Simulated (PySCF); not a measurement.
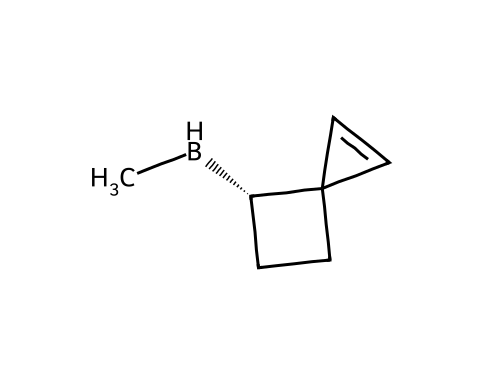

Computed geometry: GFN2-xTB optimisation. No frequency run is at hand to confirm it as a minimum. Level of theory: PBE0/def2-SVPD, gas phase (PySCF 2.14.0). Excitations: vertical, linear response.

What does the calculation give?

The species is C7H11B (`CB[C@H]1CCC12C=C2`).
- dipole moment: 0.98 D
- HOMO energy (Kohn–Sham orbital): −6.94 eV
- LUMO energy (Kohn–Sham orbital): −0.77 eV
- HOMO–LUMO gap: 6.17 eV
- mean static polarisability: 90.0 bohr³
- lowest vertical singlet excitation: 4.91 eV
- its oscillator strength: 0.027
- brightest of the 8 lowest singlets: 6.80 eV
- its oscillator strength: 0.05

The geometry is semi-empirical. Around B such bond lengths and angles can be off by a tenth of an ångström or more and by several degrees, and values that hang on the shape move with them.

Time and hardware: the TDDFT PBE0/def2-SVPD run behind this (19 atoms in its input) needed 1.8 min on one thread of Arm Neoverse N1, with a peak memory of 1 GiB. The host was shared with other jobs, which can slow a run.
